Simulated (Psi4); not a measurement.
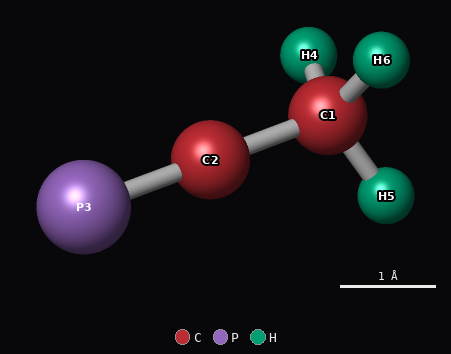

The structure as given in the input (ball-and-stick view, seen at a tilt; atoms are numbered from 1 in the order of the input).

## Run report: C₂H₃P, energy and gradient calculation

The run: energy and gradient calculation of C₂H₃P (1-phosphapropyne), SMILES CC#P. Method and program: B3LYP/6-31G*, RKS (Psi4 1.11).

The geometry comes from this level: GFN2-xTB.

## Input file (run.py)
```python
import numpy as np
from ase.calculators.psi4 import Psi4
from ase import Atoms

atoms = Atoms(['C', 'C', 'P', 'H', 'H', 'H'], positions=[
    [-0.307070, 0.378420, -0.252970],
    [0.501330, -0.611540, 0.412090],
    [1.366720, -1.683000, 1.126570],
    [-1.115860, -0.102770, -0.806950],
    [0.299170, 0.955060, -0.954190],
    [-0.744280, 1.063820, 0.475440],
])
calc = Psi4(atoms=atoms, method='b3lyp', basis='6-31G*', memory='1600MB', num_threads=1, charge=0, multiplicity=1, label='psi4-calc', reference='rks')
calc.psi4.set_options({'puream': True, 'e_convergence': 1e-09, 'd_convergence': 1e-08, 'scf_type': 'pk', 'dft_radial_points': 99, 'dft_spherical_points': 590})
atoms.calc = calc

forces = atoms.get_forces()
print(f'energy: {atoms.get_potential_energy():.6f} eV')
print('forces / eV A^-1')
print(np.round(forces, 5))
```

Run on 1 thread of Intel Xeon (Granite Rapids), 64 GiB of memory available, shared host.

Launch command:
```bash
python run.py
```

## The program's output
```
gradient() will perform analytic gradient computation.

   => Loading Basis Set <=

    Name: 6-31G*
    Role: ORBITAL
    Keyword: BASIS

         ---------------------------------------------------------
                                   SCF
                              RKS Reference
                        1 Threads,   1525 MiB Core
         ---------------------------------------------------------

  ==> Geometry <==

    Molecular point group: c1
    Full point group: C1

    Geometry (in Angstrom), charge = 0, multiplicity = 1:

       Center              X                  Y                   Z               Mass
    ------------   -----------------  -----------------  -----------------  -----------------
         C           -1.050043243488     1.292173490256    -0.865202447425    12.000000000000
         C           -0.241643243488     0.302213490256    -0.200142447425    12.000000000000
         P            0.623746756512    -0.769246509744     0.514337552575    30.973761998420
         H           -1.858833243488     0.810983490256    -1.419182447425     1.007825032230
         H           -0.443803243488     1.868813490256    -1.566422447425     1.007825032230
         H           -1.487253243488     1.977573490256    -0.136792447425     1.007825032230

  Running in c1 symmetry.

  Rotational constants: A =      5.32057  B =      0.16846  C =      0.16845 [cm^-1]
  Rotational constants: A = 159506.76489  B =   5050.15569  C =   5050.11854 [MHz]
  Nuclear repulsion =   80.771875287102290

  Charge       = 0
  Multiplicity = 1
  Electrons    = 30
  Nalpha       = 15
  Nbeta        = 15

  ==> Algorithm <==

  SCF Algorithm Type is PK.
  DIIS enabled.
  MOM disabled.
  Fractional occupation disabled.
  Guess Type is SAD.
  Energy threshold   = 1.00e-09
  Density threshold  = 1.00e-08
  Integral threshold = 1.00e-12

  ==> Primary Basis <==

  Basis Set: 6-31G*
    Blend: 6-31G*
    Number of shells: 26
    Number of basis functions: 52
    Number of Cartesian functions: 55
    Spherical Harmonics?: true
    Max angular momentum: 2

  ==> DFT Potential <==

   => LibXC <=

    Version 7.1.2

   => Composite Functional: B3LYP <=

    B3LYP Hyb-GGA Exchange-Correlation Functional

    Deriv               =              1
    GGA                 =           TRUE
    Meta                =          FALSE

    Exchange Hybrid     =           TRUE
    MP2 Hybrid          =          FALSE

   => Exchange Functionals <=

    0.0800   Slater exchange
    0.7200         Becke 88

   => Exact (HF) Exchange <=

    0.2000               HF

   => Correlation Functionals <=

    0.1900   Vosko, Wilk & Nusair (VWN5_RPA)
    0.8100   Lee, Yang & Parr

   => LibXC Density Thresholds  <==

    XC_HYB_GGA_XC_B3LYP:  1.00E-15

   => Molecular Quadrature <=

    Radial Scheme          =       TREUTLER
    Pruning Scheme         =           NONE
    Nuclear Scheme         =       TREUTLER

    Blocking Scheme        =         OCTREE
    BS radius alpha        =              1
    Pruning alpha          =              1
    Radial Points          =             99
    Spherical Points       =            590
    Total Points           =         332005
    Total Blocks           =           2410
    Max Points             =            256
    Max Functions          =             51
    Weights Tolerance      =       1.00E-15

  ==> Integral Setup <==

  Using in-core PK algorithm.
   Calculation information:
      Number of atoms:                   6
      Number of AO shells:              26
      Number of primitives:             69
      Number of atomic orbitals:        55
      Number of basis functions:        52

      Integral cutoff                 1.00e-12
      Number of threads:                 1

  Performing in-core PK
  Using 1900262 doubles for integral storage.
  We computed 58960 shell quartets total.
  Whereas there are 61776 unique shell quartets.

  ==> DiskJK: Disk-Based J/K Matrices <==

    J tasked:                  Yes
    K tasked:                  Yes
    wK tasked:                  No
    Memory [MiB]:              696
    Schwarz Cutoff:          1E-12

  Cached 100.0% of DFT collocation blocks in 0.438 [GiB].

  Minimum eigenvalue in the overlap matrix is 4.8424053438E-03.
  Reciprocal condition number of the overlap matrix is 1.0368672768E-03.
    Using symmetric orthogonalization.

  ==> Pre-Iterations <==

  SCF Guess: Superposition of Atomic Densities via on-the-fly atomic UHF (no occupation information).

   -------------------------
    Irrep   Nso     Nmo
   -------------------------
     A         52      52
   -------------------------
    Total      52      52
   -------------------------

  ==> Iterations <==

                        Total Energy        Delta E     RMS |[F,P]|

   @RKS iter SAD:  -418.83238238641525   -4.18832e+02   0.00000e+00
   @RKS iter   1:  -419.01419584633499   -1.81813e-01   1.41152e-02 ADIIS/DIIS
   @RKS iter   2:  -418.12665159705682    8.87544e-01   2.42362e-02 ADIIS/DIIS
   @RKS iter   3:  -419.28260008946427   -1.15595e+00   4.50634e-03 ADIIS/DIIS
   @RKS iter   4:  -419.31349309287361   -3.08930e-02   2.04956e-03 ADIIS/DIIS
   @RKS iter   5:  -419.31965000042175   -6.15691e-03   2.97398e-04 ADIIS/DIIS
   @RKS iter   6:  -419.31980611721428   -1.56117e-04   9.43186e-05 DIIS
   @RKS iter   7:  -419.31981873500331   -1.26178e-05   3.42325e-05 DIIS
   @RKS iter   8:  -419.31982056919662   -1.83419e-06   6.24634e-06 DIIS
   @RKS iter   9:  -419.31982063667340   -6.74768e-08   7.17323e-07 DIIS
   @RKS iter  10:  -419.31982063747711   -8.03709e-10   7.36943e-08 DIIS
   @RKS iter  11:  -419.31982063748643   -9.32232e-12   7.26019e-09 DIIS
  Energy and wave function converged.

  ==> Post-Iterations <==

   Electrons on quadrature grid:
      Ntotal   =   30.0000000008 ; deviation = 7.889e-10

    Orbital Energies [Eh]
    ---------------------

    Doubly Occupied:

       1A    -77.049668     2A    -10.215637     3A    -10.204527
       4A     -6.536710     5A     -4.697006     6A     -4.697004
       7A     -4.695375     8A     -0.784330     9A     -0.666888
      10A     -0.487666    11A     -0.443607    12A     -0.443438
      13A     -0.342963    14A     -0.258929    15A     -0.258893

    Virtual:

      16A     -0.031864    17A     -0.031854    18A      0.092038
      19A      0.118296    20A      0.161123    21A      0.161241
      22A      0.207575    23A      0.290123    24A      0.321510
      25A      0.321533    26A      0.396046    27A      0.569128
      28A      0.569336    29A      0.631865    30A      0.635747
      31A      0.635779    32A      0.697519    33A      0.697522
      34A      0.793272    35A      0.793407    36A      0.862302
      37A      0.876237    38A      0.876726    39A      0.929632
      40A      1.025877    41A      1.230062    42A      1.451779
      43A      1.535612    44A      1.536190    45A      1.700536
      46A      1.700970    47A      2.137936    48A      2.139615
      49A      2.140282    50A      2.376114    51A      2.376432
      52A      2.919385

    Final Occupation by Irrep:
              A
    DOCC [    15 ]
    NA   [    15 ]
    NB   [    15 ]

  @RKS Final Energy:  -419.31982063748643

   => Energetics <=

    Nuclear Repulsion Energy =             80.7718752871022900
    One-Electron Energy =                -736.3397621533490565
    Two-Electron Energy =                 264.6333042009065935
    DFT Exchange-Correlation Energy =     -28.3852379721462285
    Empirical Dispersion Energy =           0.0000000000000000
    VV10 Nonlocal Energy =                  0.0000000000000000
    Total Energy =                       -419.3198206374864299

Computation Completed

Properties will be evaluated at   0.000000,   0.000000,   0.000000 [a0]

Properties computed using the SCF density matrix

 Multipole Moments:

 ------------------------------------------------------------------------------------
     Multipole            Electronic (a.u.)      Nuclear  (a.u.)        Total (a.u.)
 ------------------------------------------------------------------------------------

 L = 1.  Multiply by 2.5417464519 to convert [e a0] to [Debye]
 Dipole X            :          3.6980878           -4.1267977           -0.4287099
 Dipole Y            :         -4.5495013            5.0739046            0.5244034
 Dipole Z            :          3.0476981           -3.4003797           -0.3526815
 Magnitude           :                                                    0.7636592

 ------------------------------------------------------------------------------------

	total time  =          5 seconds =       0.08 minutes

         ------------------------------------------------------------
                                   SCF GRAD
         ------------------------------------------------------------

  ==> Geometry <==

    Molecular point group: c1
    Full point group: C1

    Geometry (in Angstrom), charge = 0, multiplicity = 1:

       Center              X                  Y                   Z               Mass
    ------------   -----------------  -----------------  -----------------  -----------------
         C           -1.050043243488     1.292173490256    -0.865202447425    12.000000000000
         C           -0.241643243488     0.302213490256    -0.200142447425    12.000000000000
         P            0.623746756512    -0.769246509744     0.514337552575    30.973761998420
         H           -1.858833243488     0.810983490256    -1.419182447425     1.007825032230
         H           -0.443803243488     1.868813490256    -1.566422447425     1.007825032230
         H           -1.487253243488     1.977573490256    -0.136792447425     1.007825032230

  Nuclear repulsion =   80.771875287102290

  ==> Basis Set <==

  Basis Set: 6-31G*
    Blend: 6-31G*
    Number of shells: 26
    Number of basis functions: 52
    Number of Cartesian functions: 55
    Spherical Harmonics?: true
    Max angular momentum: 2

  ==> DirectJKGrad: Integral-Direct SCF Gradients <==

    Gradient:                    1
    J tasked:                  Yes
    K tasked:                  Yes
    wK tasked:                  No
    Integrals threads:           1
    Schwarz Cutoff:          1E-12

  ==> DFT Potential <==

   => LibXC <=

    Version 7.1.2

   => Composite Functional: B3LYP <=

    B3LYP Hyb-GGA Exchange-Correlation Functional

    Deriv               =              1
    GGA                 =           TRUE
    Meta                =          FALSE

    Exchange Hybrid     =           TRUE
    MP2 Hybrid          =          FALSE

   => Exchange Functionals <=

    0.0800   Slater exchange
    0.7200         Becke 88

   => Exact (HF) Exchange <=

    0.2000               HF

   => Correlation Functionals <=

    0.1900   Vosko, Wilk & Nusair (VWN5_RPA)
    0.8100   Lee, Yang & Parr

   => LibXC Density Thresholds  <==

    XC_HYB_GGA_XC_B3LYP:  1.00E-15

   => Molecular Quadrature <=

    Radial Scheme          =       TREUTLER
    Pruning Scheme         =           NONE
    Nuclear Scheme         =       TREUTLER

    Blocking Scheme        =         OCTREE
    BS radius alpha        =              1
    Pruning alpha          =              1
    Radial Points          =             99
    Spherical Points       =            590
    Total Points           =         332005
    Total Blocks           =           2410
    Max Points             =            256
    Max Functions          =             51
    Weights Tolerance      =       1.00E-15

  -Total Gradient:
     Atom            X                  Y                   Z
    ------   -----------------  -----------------  -----------------
       1        0.002753750952    -0.003191379231     0.002411796154
       2       -0.009291008751     0.011907718620    -0.007789742378
       3        0.000540450463    -0.000928450350     0.000503942203
       4        0.003661121317    -0.000419994953     0.002683718861
       5       -0.000371163500    -0.003517272164     0.003212331377
       6        0.002706431348    -0.003850293714    -0.001022271761

	total time  =          1 seconds =       0.02 minutes
```

## Standard output
```
energy: -11410.273507 eV
forces / eV A^-1
[[-0.1416   0.16411 -0.12402]
 [ 0.47776 -0.61232  0.40056]
 [-0.02779  0.04774 -0.02591]
 [-0.18826  0.0216  -0.138  ]
 [ 0.01909  0.18087 -0.16518]
 [-0.13917  0.19799  0.05257]]
```

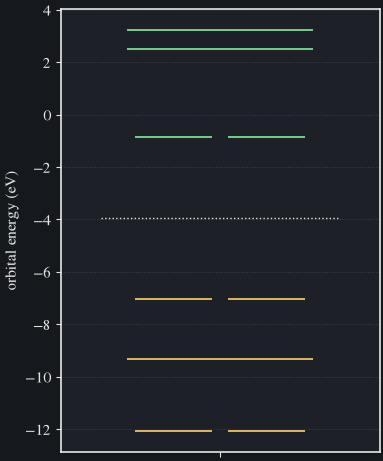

Orbital energies near the frontier; the dotted line parts filled from empty levels, and levels within 0.02 eV of each other stand side by side. Highest filled −7.04 eV, lowest empty −0.87 eV, 6.17 eV apart.

## Summary

- outcome: converged
- total energy: −419.319821 hartree
- basis functions: 52
- largest force: 0.874 eV/Å
- HOMO: −7.04 eV
- LUMO: −0.87 eV
- dipole moment: 1.94 D
- wall time: 6.9 s
- peak memory: 0.71 GiB
